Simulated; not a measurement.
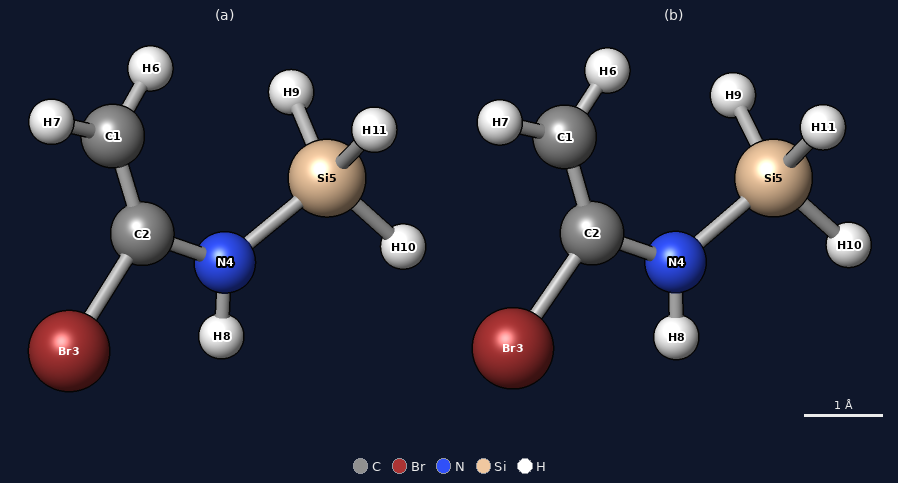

The structure of C2H6BrNSi before (left) and after (right) a relaxation, at one scale.

The picture is a ball-and-stick view, seen at a tilt.

The start comes from PBE-D4/def2-SVP.

These are results of RKS PBE0-D4/def2-TZVP, not measurements. Settings: force threshold 0.005 eV/Å; at most 150 steps.

What changed between the two?

Answer. H6 moves most after the best rigid fit: 0.15 Å. By element the largest moves are H 0.15 Å, Br 0.14 Å, N 0.04 Å, C 0.04 Å, Si 0.03 Å. Near-neighbour distances that change, for instance: N4–Si5 1.769 → 1.738 Å, C2–Br3 1.926 → 1.901 Å, C1–C2 1.351 → 1.330 Å, Si5–H9 1.507 → 1.486 Å. The energy falls by 1.44 kcal/mol in 15 geometry steps. Largest force component: 0.62 eV/Å at the start, 0.0031 eV/Å at the end. The run took 86 s on 4 threads of Arm Neoverse V1, on a shared host.
